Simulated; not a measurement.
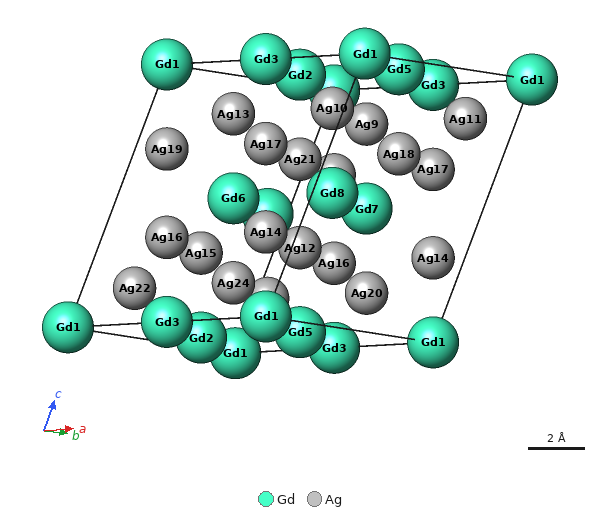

Figure 1. The structure as given in the input (spheres-only view of the cell of the calculation, seen at an oblique angle; atoms are numbered from 1 in the order of the input). An atom can appear more than once, as a periodic image.

**Single-point calculation, with input and output: GdAg₂ (part 1 of 2)**

GdAg₂ (I4/mmm, 24 atoms in the cell), computed with DFT PBE, scalar-relativistic, plane waves, PAW, spin-polarised.

The structure was built on a prototype by a generator; it need not be a known phase. It belongs to a series of runs on one base structure; here: all 8 sites taken by Gd. Figures and captions count atoms from 1; the log counts them from 0 in places.

### Log
```
Gd: projections on atomic orbitals take those of the free atom [Kr 4d10] 4f7 5s2 5p6 5d1 6s2, of charge +0.00 (hamiltonian.pseudopotentials.projection_atoms); the dataset's partial waves leave at most 2.5e-4 of an orbital's norm unspanned inside its sphere
Engine: dft, aarch64-unknown-linux-gnu
Pseudopotentials: kind: paw
Pseudopotential: Gd, paw, valence charge 18, recommended cutoff 420 eV (normal), Gd.paw
Pseudopotential: Ag, paw, valence charge 19, recommended cutoff 420 eV (normal), Ag.paw
Functional definition: PBE
  parameter kappa = 0.804
  parameter beta = 0.06672455060314922
  exchange = pbe_x(kappa = kappa, mu = beta*pi^2/3)
  correlation = pbe_c(beta = beta)
Crystal: 24 atoms, lattice volume = 536.499 Å³
Basis set: ecut = 420 eV, 10483 PW (Γ), exchange–correlation on 108×120×144 points (8 copies of the dense FFT grid, shifted against one another)
Bands: 306, of which v1, the nominal top of the filled ones, is band 224 counted from 1 (223 counted from 0)
Symmetry: 64 space group operations
Space group: I4/mmm (ITA 139), of the structure as read, at distance tolerance 8.1e-5 Å
Magnetic group: BNS 139.531 (UNI 1191), of the structure as read, at distance tolerance 8.1e-5 Å
k-points: 18 of 64
Non-local potential: Gd, projectors of the file, l = 0: 3, l = 1: 2, l = 2: 2, l = 3: 3
Non-local potential: Ag, projectors of the file, l = 0: 3, l = 1: 2, l = 2: 2, l = 3: 1
PAW form: soft (Blöchl's): semilocal exchange-correlation on the pseudo side does not see the compensation charge
PAW one-centre angular grid: Gd, 590 points (default); XC on 64 Gauss nodes
PAW one-centre angular grid: Ag, 590 points (default); XC on 64 Gauss nodes
Initial density: superposition of atomic densities (chi_scale 0.1, normalization cell, long waves kept (reshape's long-wave potential 0.00 eV rms))
Starting moments: Σ|m| = 61.36 μB on 8 of 24 sites
Initial wavefunctions: pseudopotential atomic-orbital guess
Functional: x = pbe(κ = 0.804, μ = 0.2195149727645171), c = pbe(β = 0.06672455060314922)
SCF iter   1: F=—  HF=-196134.783218 eV  |F-HF|=—  |Δ(HF+E_count)|=         —  Δρ=1.85e-1 (↑1.85e-1 ↓1.74e-1)  dr2=8.61e2  dr2_m=2.60e1  M=42.288 μB ∫|m|=42.320 μB  β_m=0.07  ethr=3.10e-3  ⟨swp⟩=4.2  Hψ=32289  notcnv=0  defer=429
Mixer restart at iter 1: flushing history
preconditioner: auto → Kerker (q_TF=auto, 2.648 Å⁻¹)  [metal: Δε(μ)=0.000 eV  Ē_g=8.278 eV  σ=0.050 eV  W_gap=0.00  n_scr=166 (ndim 8)  ℏωp=28.0 eV  f_vac=0.000  D(μ)=298.90/eV (n_scr^D=9150)]
spin=Collinear: Kerker preconditioning applied to the charge; magnetization (m = ρ↑ − ρ↓) channel mixes plain (no charge-response kernel on spin).
SCF iter   2: F=—  HF=-196115.689360 eV  |F-HF|=—  |Δ(HF+E_count)|=    1.91e1  Δρ=1.95e-1 (↑1.51e-1 ↓1.95e-1)  dr2=1.06e2  dr2_m=1.31e2  M=61.842 μB ∫|m|=63.602 μB  β_m=0.19  ethr=3.10e-3  ⟨swp⟩=3.1  Hψ=20172  notcnv=0  defer=1758
Mixer restart at iter 2: flushing history
SCF iter   3: F=—  HF=-196110.333471 eV  |F-HF|=—  |Δ(HF+E_count)|=    5.36e0  Δρ=1.61e-1 (↑1.24e-1 ↓1.61e-1)  dr2=8.44e1  dr2_m=8.67e1  M=60.846 μB ∫|m|=62.372 μB  β_m=0.34  ethr=3.10e-3  ⟨swp⟩=2.5  Hψ=13996  notcnv=0  defer=1651
Mixer restart at iter 3: flushing history
SCF iter   4: F=—  HF=-196101.991758 eV  |F-HF|=—  |Δ(HF+E_count)|=    8.34e0  Δρ=1.01e-1 (↑8.54e-2 ↓1.01e-1)  dr2=5.74e1  dr2_m=3.45e1  M=57.827 μB ∫|m|=59.275 μB  β_m=1.00  ethr=3.10e-3  ⟨swp⟩=2.0  Hψ=17937  notcnv=0  defer=1655
SCF iter   5: F=—  HF=-196088.347228 eV  |F-HF|=—  |Δ(HF+E_count)|=    1.36e1  Δρ=4.38e-2 (↑1.35e-2 ↓4.38e-2)  dr2=1.25e1  dr2_m=1.38e0  M=58.372 μB ∫|m|=58.904 μB  β_m=1.00  ethr=3.10e-3  ⟨swp⟩=3.1  Hψ=22951  notcnv=0  defer=1681
SCF iter   6: F=—  HF=-196097.377638 eV  |F-HF|=—  |Δ(HF+E_count)|=    9.03e0  Δρ=1.96e-2 (↑1.68e-2 ↓1.96e-2)  dr2=5.33e0  dr2_m=1.36e-2  M=57.663 μB ∫|m|=58.152 μB  β_m=0.30  ethr=2.79e-3  ⟨swp⟩=2.5  Hψ=18459  notcnv=0  defer=1694
SCF iter   7: F=—  HF=-196108.024622 eV  |F-HF|=—  |Δ(HF+E_count)|=    1.06e1  Δρ=5.96e-2 (↑9.16e-3 ↓5.96e-2)  dr2=2.21e1  dr2_m=3.69e0  M=52.015 μB ∫|m|=52.545 μB  β_m=0.27  ethr=1.19e-3  ⟨swp⟩=3.4  Hψ=18361  notcnv=0  defer=1695
Mixer restart at iter 7: flushing history
SCF iter   8: F=—  HF=-196111.505576 eV  |F-HF|=—  |Δ(HF+E_count)|=    3.48e0  Δρ=2.87e-2 (↑5.75e-3 ↓2.87e-2)  dr2=5.49e0  dr2_m=8.52e-1  M=57.477 μB ∫|m|=57.870 μB  β_m=0.63  ethr=1.19e-3  ⟨swp⟩=3.8  Hψ=20768  notcnv=0  defer=1701
Mixer restart at iter 8: flushing history
SCF iter   9: F=—  HF=-196110.828817 eV  |F-HF|=—  |Δ(HF+E_count)|=   6.77e-1  Δρ=1.55e-2 (↑4.64e-3 ↓1.55e-2)  dr2=2.24e0  dr2_m=1.61e-1  M=57.250 μB ∫|m|=57.660 μB  β_m=1.00  ethr=1.19e-3  ⟨swp⟩=2.8  Hψ=16166  notcnv=0  defer=1707
SCF iter  10: F=—  HF=-196111.798898 eV  |F-HF|=—  |Δ(HF+E_count)|=   9.70e-1  Δρ=8.83e-3 (↑2.45e-3 ↓8.83e-3)  dr2=2.41e-1  dr2_m=1.33e-1  M=56.263 μB ∫|m|=56.603 μB  β_m=0.30  ethr=4.99e-4  ⟨swp⟩=3.2  Hψ=17582  notcnv=0  defer=1709
SCF iter  11: F=—  HF=-196112.874822 eV  |F-HF|=—  |Δ(HF+E_count)|=    1.08e0  Δρ=7.70e-3 (↑4.28e-3 ↓7.70e-3)  dr2=7.60e-1  dr2_m=3.46e-2  M=56.990 μB ∫|m|=57.375 μB  β_m=1.00  ethr=5.39e-5  ⟨swp⟩=2.8  Hψ=20418  notcnv=0  defer=1724
SCF iter  12: F=—  HF=-196113.212740 eV  |F-HF|=—  |Δ(HF+E_count)|=   3.38e-1  Δρ=3.53e-3 (↑3.53e-3 ↓2.00e-3)  dr2=1.71e-1  dr2_m=3.07e-3  M=56.846 μB ∫|m|=57.219 μB  β_m=0.30  ethr=5.39e-5  ⟨swp⟩=2.4  Hψ=15556  notcnv=0  defer=1724
SCF iter  13: F=—  HF=-196113.430707 eV  |F-HF|=—  |Δ(HF+E_count)|=   2.18e-1  Δρ=2.05e-3 (↑2.05e-3 ↓1.13e-3)  dr2=7.21e-3  dr2_m=1.21e-2  M=56.660 μB ∫|m|=57.022 μB  β_m=0.30  ethr=3.82e-5  ⟨swp⟩=2.1  Hψ=16128  notcnv=0  defer=1705
SCF iter  14: F=—  HF=-196113.567881 eV  |F-HF|=—  |Δ(HF+E_count)|=   1.37e-1  Δρ=2.20e-3 (↑1.17e-3 ↓2.20e-3)  dr2=5.94e-3  dr2_m=1.37e-2  M=56.558 μB ∫|m|=56.905 μB  β_m=0.30  ethr=1.61e-6  ⟨swp⟩=2.0  Hψ=16029  notcnv=0  defer=1705
SCF iter  15: F=—  HF=-196113.638351 eV  |F-HF|=—  |Δ(HF+E_count)|=   7.05e-2  Δρ=1.05e-3 (↑9.38e-4 ↓1.05e-3)  dr2=2.41e-4  dr2_m=4.77e-3  M=56.581 μB ∫|m|=56.928 μB  β_m=0.30  ethr=1.33e-6  ⟨swp⟩=2.0  Hψ=16096  notcnv=0  defer=1705
Mixer restart at iter 15: flushing history
spin-set hold released at iteration 15 (site moments' squared step at or under half its running peak, from the soft ceiling on): the magnetisation degrees of freedom join the quasi-Newton model from the next iteration; the mixer history was flushed
SCF iter  16: F=—  HF=-196113.671617 eV  |F-HF|=—  |Δ(HF+E_count)|=   3.33e-2  Δρ=6.81e-4 (↑6.55e-4 ↓6.81e-4)  dr2=8.45e-5  dr2_m=2.16e-3  M=56.582 μB ∫|m|=56.926 μB  β_m=0.65  ethr=5.38e-8  ⟨swp⟩=2.0  Hψ=15085  notcnv=0  defer=1705
SCF iter  17: F=—  HF=-196113.707413 eV  |F-HF|=—  |Δ(HF+E_count)|=   3.58e-2  Δρ=4.38e-4 (↑9.31e-5 ↓4.38e-4)  dr2=1.60e-3  dr2_m=1.58e-4  M=56.598 μB ∫|m|=56.937 μB  β_m=0.82  ethr=1.89e-8  ⟨swp⟩=3.2  Hψ=22674  notcnv=0  defer=1705
SCF iter  18: F=—  HF=-196113.707708 eV  |F-HF|=—  |Δ(HF+E_count)|=   2.95e-4  Δρ=4.79e-4 (↑1.07e-4 ↓4.79e-4)  dr2=1.48e-3  dr2_m=1.99e-4  M=56.561 μB ∫|m|=56.894 μB  β_m=0.61  ethr=1.89e-8  ⟨swp⟩=2.8  Hψ=17434  notcnv=0  defer=1705
SCF iter  19: F=—  HF=-196113.707209 eV  |F-HF|=—  |Δ(HF+E_count)|=   5.00e-4  Δρ=1.05e-4 (↑5.29e-5 ↓1.05e-4)  dr2=1.73e-4  dr2_m=3.63e-6  M=56.587 μB ∫|m|=56.923 μB  β_m=0.57  ethr=1.89e-8  ⟨swp⟩=2.6  Hψ=16714  notcnv=0  defer=1705
SCF iter  20: F=—  HF=-196113.707181 eV  |F-HF|=—  |Δ(HF+E_count)|=   2.75e-5  Δρ=2.74e-5 (↑2.12e-5 ↓2.74e-5)  dr2=4.71e-6  dr2_m=2.18e-6  M=56.580 μB ∫|m|=56.916 μB  β_m=0.78  ethr=1.89e-8  ⟨swp⟩=2.0  Hψ=15045  notcnv=0  defer=1705
SCF iter  21: F=—  HF=-196113.707192 eV  |F-HF|=—  |Δ(HF+E_count)|=   1.04e-5  Δρ=7.78e-6 (↑3.64e-6 ↓7.78e-6)  dr2=4.82e-7  dr2_m=6.10e-8  M=56.579 μB ∫|m|=56.913 μB  β_m=0.86  ethr=1.05e-9  ⟨swp⟩=2.0  Hψ=15074  notcnv=0  defer=1705
SCF iter  22: F=—  HF=-196113.707192 eV  |F-HF|=—  |Δ(HF+E_count)|=   3.67e-8  Δρ=2.63e-6 (↑2.05e-6 ↓2.63e-6)  dr2=1.23e-7  dr2_m=5.11e-9  M=56.579 μB ∫|m|=56.913 μB  β_m=0.82  ethr=1.08e-10  ⟨swp⟩=2.2  Hψ=14370  notcnv=0  defer=1705
SCF iter  23: F=-196113.707192 eV  HF=-196113.707192 eV  |F-HF|=2.14e-8  |Δ(HF+E_count)|=   3.52e-9  Δρ=1.74e-6 (↑5.62e-7 ↓1.74e-6)  dr2=2.67e-8  dr2_m=2.83e-9  M=56.579 μB ∫|m|=56.913 μB  ethr=2.23e-11  ⟨swp⟩=10.5  Hψ=44946  notcnv=0
SCF 1 converged in 23 iterations: F = -196113.707192 eV  dr2 = 2.67e-8
  greatest PAW one-centre occupation: 1.001 electrons in one spin orbital (limit 2), on the Ag atom at site 23 (counted from 0), in its partial waves of l = 0
```

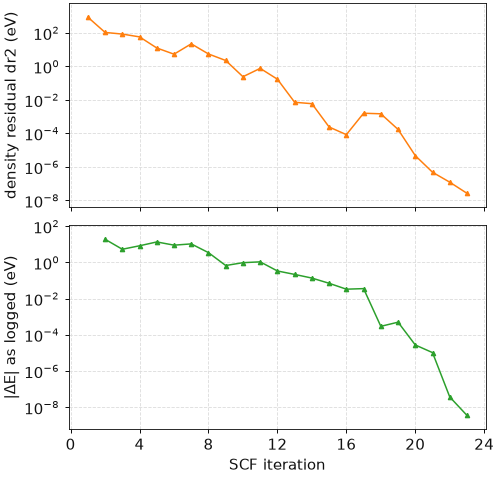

Figure 2. Convergence of the self-consistent field: density residual dr2 and size of the energy change against the SCF iteration. The residual falls unevenly and jumps up by a factor of two or more 3 times on the way down.

```
SCF converged after 23 iterations
Magnetization: 56.5786 μB (252.2893 up, 195.7107 down)
Absolute magnetization: 56.9202 μB (∫|ρ↑−ρ↓|, with the PAW one-centre terms)
Spin contamination: 0.1152 ħ² per cell (⟨S²⟩ above its minimum at these occupations)
Per-site moments (μB) at R_I (Å): [(6.961211015291362, 1.274045967753568), (6.961211015291362, 1.274045967753568), (6.961211015291362, 1.274045967753568), (6.961211015291361, 1.2740459677535683), (6.9612110152913615, 1.274045967753568), (6.961211015291362, 1.274045967753568), (6.961211015291361, 1.2740459677535685), (6.961211015291361, 1.2740459677535683), (-0.0060008000952375025, 1.2579634901979064), (-0.006000800095237699, 1.2579634901979064), (-0.006000800095237783, 1.2579634901979064), (-0.0060008000952373654, 1.2579634901979067), (-0.0060008000952374236, 1.2579634901979062), (-0.00600080009523732, 1.257963490197907), (-0.006000800095236924, 1.2579634901979069), (-0.006000800095237834, 1.2579634901979064), (-0.006000800095238013, 1.2579634901979064), (-0.006000800095237598, 1.2579634901979062), (-0.006000800095237624, 1.2579634901979062), (-0.006000800095237938, 1.2579634901979064), (-0.00600080009523809, 1.2579634901979064), (-0.006000800095237426, 1.2579634901979069), (-0.006000800095237923, 1.2579634901979064), (-0.006000800095237415, 1.2579634901979069)]
Free energy (F): -196113.707192 eV
Harris-Foulkes:  -196113.707192 eV  (|F-HF|=2.14e-8)
Internal energy: -196113.692639 eV  (E = F + TS)
E sigma→0 (E₀):  -196113.699915 eV
Entropy (-TS):   -0.014553 eV (-0.606 meV/atom)
Fermi energy:    14.966147 eV
--- Per-component energies (eV) ---
  E_band       = -4459.441267
  E_kinetic    = 11643.870983
  E_local      = -55217.473923  (includes V_loc(G=0)·N_el)
  E_nonlocal   = 3582.291627
  E_hartree    = 24358.758589
  E_xc         = -4826.145418
  E_vxc        = -5784.162203  (∫ρ·V_xc dr)
  E_paw        = -114017.303820  (= ΣΔE_a)
  E_vpaw       = -7401.516040  (= ΣTr[D̂ρ^β])
  E_aug_tail   = 0.004903  (compensation charges beyond the density's cutoff)
  E_ewald      = -61637.695581
  E_smearing   = -0.014553  (= −TS)
  E_closure    = 0.000000  (closes the sum)
  Σ components = -196113.707192   (vs F -196113.707192, Δ=0.00e0)
--- Forces (eV/Å), atoms counted from 1 ---
  atom   1  Gd     0.00000000     0.00000000     0.00000000
  atom   2  Gd     0.00000000     0.00000000     0.00000000
  atom   3  Gd    -0.00000000     0.00000000     0.00000000
  atom   4  Gd     0.00000000     0.00000000     0.00000000
  atom   5  Gd     0.00000000    -0.00000000     0.00000000
  atom   6  Gd    -0.00000000     0.00000000     0.00000000
  atom   7  Gd    -0.00000000     0.00000000     0.00000000
  atom   8  Gd     0.00000000    -0.00000000     0.00000000
  atom   9  Ag     0.00000000     0.00000000     0.01477753
  atom  10  Ag     0.00000000     0.00000000     0.01477753
  atom  11  Ag     0.00000000     0.00000000     0.01477753
  atom  12  Ag     0.00000000     0.00000000     0.01477753
  atom  13  Ag    -0.00000000     0.00000000     0.01477753
  atom  14  Ag    -0.00000000     0.00000000     0.01477753
  atom  15  Ag     0.00000000     0.00000000     0.01477753
  atom  16  Ag    -0.00000000     0.00000000     0.01477753
  atom  17  Ag    -0.00000000    -0.00000000    -0.01477753
  atom  18  Ag    -0.00000000    -0.00000000    -0.01477753
  atom  19  Ag    -0.00000000    -0.00000000    -0.01477753
  atom  20  Ag     0.00000000    -0.00000000    -0.01477753
  atom  21  Ag     0.00000000    -0.00000000    -0.01477753
  atom  22  Ag    -0.00000000    -0.00000000    -0.01477753
  atom  23  Ag     0.00000000    -0.00000000    -0.01477753
  atom  24  Ag     0.00000000    -0.00000000    -0.01477753
  max |Σ_I F_I| component: 7.81e-17 eV/Å
--- Stress (GPa, compression-positive) ---
        0.301607      -0.000000      -0.000000
       -0.000000      -0.283486       0.000000
       -0.000000       0.000000       0.077121
  P = ⅓ Tr σ = 0.0317 GPa (0.317 kbar)
--- Band table (eV; the first three rows and the last of 36) ---
  k-point 0 ↑: bands = ["-77.3723", "-77.3718", "-77.3697", "-77.3697", "-77.3697", "-77.3697", "-77.3697", "-77.3697", "-77.3692", "-77.3692", ... 96 levels left out ..., "9.5548", "9.5548", "9.6350", "9.6350", "9.6438", "9.6438", "9.6438", "9.6438", "9.7054", "9.7054", "9.7190", "9.7190", "9.7190", "9.7190", "9.7712", "9.7995", "9.8136", "9.8136", "9.8136", "9.8136", "9.8514", "9.8514", "9.8514", "9.8514", "9.8645", "9.8658", "9.8659", "9.8659", "9.8788",
      "9.9750", "10.0395", "10.0424", "10.0774", "10.0879", "10.0879", "10.1053", "10.1053", "10.1219", "10.1219", "10.1219", "10.1219", "10.1278", "10.1358", "10.1485", "10.1485", "10.1485", "10.1485", "10.1781", "10.1781", "10.2042", "10.2042", "10.2042", "10.2042", "10.2065", "10.2065", "10.2154", "10.2235", "10.2320", "10.2320", "10.2320", "10.2320", "10.2320", "10.2354", "10.2357", "10.2357", "10.2383", "10.2383", "10.2389", "10.2402",
      "10.2454", "10.2454", "10.2454", "10.2454", "10.2561", "10.2561", "10.2561", "10.2561", "10.2873", "10.2873", "10.2911", "10.2933", "10.3207", "10.3412", "10.3412", "10.3412", "10.3412", "10.3552", "10.4322", "10.4330", "10.4363", "10.4363", "10.4419", "10.4419", "10.4419", "10.4419", "10.4581", "10.5691", "10.5691", "10.5691", "10.5691", "10.5699", "10.5824", "10.5824", "10.5824", "10.5824", "10.5982", "10.6006", "10.6465", "10.6493",
      "10.6560", "10.6560", "10.7672", "10.7672", "10.7737", "10.8040", "10.8040", "10.8040", "10.8040", "10.8450", "10.8450", "10.8450", "10.8450", "10.8836", "10.9117", "10.9117", "11.0659", "11.0659", "11.1243", "11.5184", "12.0488", "12.0488", "12.7780", "12.7780", "12.7780", "12.7780", "12.7940", "12.7940", "12.7940", "12.7940", "13.0441", "13.0441", "13.7840", "14.4469", "14.4469", "14.6529", "14.6529", "14.6529", "14.6529", "15.3568",
      "15.4197", "15.8316", "15.8316", "16.0344", "16.0344", "16.0344", "16.0344", "16.5271", "16.5272", "16.6113", "16.6113", "16.6113", "16.6113", "16.9127", "16.9127", "17.0242", "17.0242", "17.3097", "17.6305", "17.8462", "17.8462", "17.8462", "17.8462", "18.0227", "18.0227", "18.4331", "18.4331", "18.7491", "18.7491", "18.7491", "18.7491", "18.8270", "18.8435", "19.7004", "19.7014", "19.9632", "19.9632", "19.9874", "19.9874", "19.9874",
      "19.9874", "20.6084", "20.6084", "20.6084", "20.6084", "22.4377", "22.6728", "22.6728", "22.6728", "22.6728", "22.7880"]
```

Timing: the PBE single point behind this (24 atoms in its input) took 2.2 min of wall time on 8 threads of Arm Neoverse V2, with a peak memory of 7.5 GiB. Command: `dft run input.yaml --threads 8 --pin off --max-ram 14336MiB --backend cpu --events-out ev --progress --plain --runs-dir out`. The host was shared, so the time is rough. The program was a development build.
